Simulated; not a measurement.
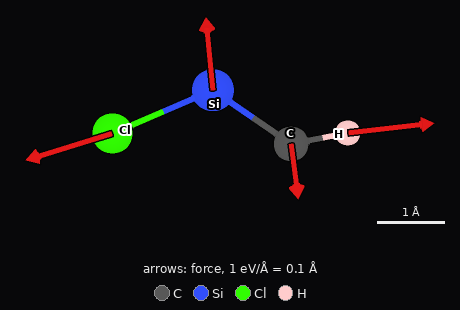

Starting geometry of CHClSi with the computed forces as red arrows. The picture is a ball-and-stick view, seen at a tilt.

Level of theory: RKS PBE-D4/def2-SVP.

The input:
```yaml
crystal:
  periodic: [false, false, false]
  atoms:
    - {symbol: C, position_ang: [0.363175, 0.716050, 0.058641]}
    - {symbol: Si, position_ang: [-0.603617, -0.357856, 0.033832]}
    - {symbol: Cl, position_ang: [-0.007444, -1.942252, -0.309021]}
    - {symbol: H, position_ang: [0.247887, 1.584059, 0.216548]}
basis:
  gaussian: {orbitals: def2-SVP}
hamiltonian: {xc: pbe, dispersion: d4}
relax: {f_tol: 0.03, max_steps: 250}
```

Run as
```bash
dft run in.yaml --threads 2 --pin off --events-out ev --progress --plain --max-ram 4352MiB
```

Q: What follows when this structure is relaxed?

A: It isn't relaxed: the largest force vector, on Cl3, is 14.62 eV/Å. The final displacements follow the starting forces only in part (cosine between the two patterns 0.68). Over 7 geometry steps the energy falls by 473.3 kJ/mol. Largest force component: 14 eV/Å at the start, 0.0069 eV/Å at the end. Cl3 moves most after the best rigid fit: 0.51 Å. Largest moves by element: Cl 0.51 Å, H 0.41 Å, C 0.20 Å, Si 0.11 Å. Among the contacts that change: Si2–Cl3 1.727 → 2.061 Å, C1–Si2 1.445 → 1.675 Å, C1–H4 0.890 → 1.102 Å. Bond angles that change, for instance: C1–Si2–Cl3 117.0° → 131.6°, Si2–C1–H4 129.9° → 137.9°.

Timing: the run behind this (4 atoms in its input) took 5.5 s (wall time) on 2 threads of Arm Neoverse V2. The host was shared, so the time is rough. The program was a development build.
